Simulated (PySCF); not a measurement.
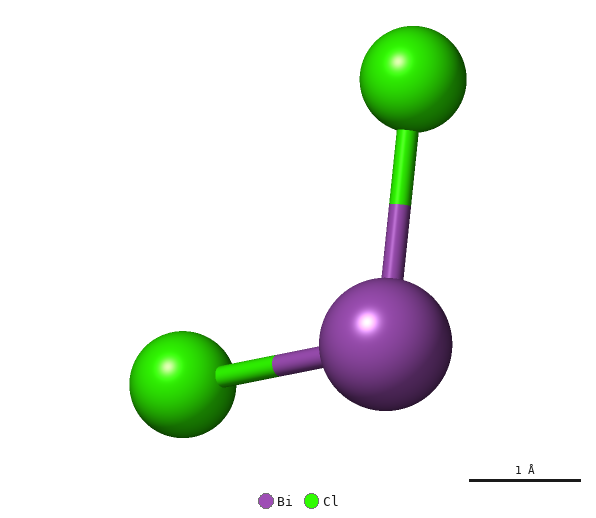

The picture shows a molecular structure as a ball-and-stick model.

The species is neutral and a spin doublet. Computed geometry: PBE0/def2-TZVP with core potentials optimisation.

> Count the atoms of each element.

BiCl₂, 3 atoms: 1 bismuth and 2 chlorine.

> How many bonds of each kind are drawn?

2 Bi–Cl. Sticks follow a distance rule.

Timing: the calculation behind this (3 atoms in its input) took 34 s (wall time) on 4 threads (processor not recorded).
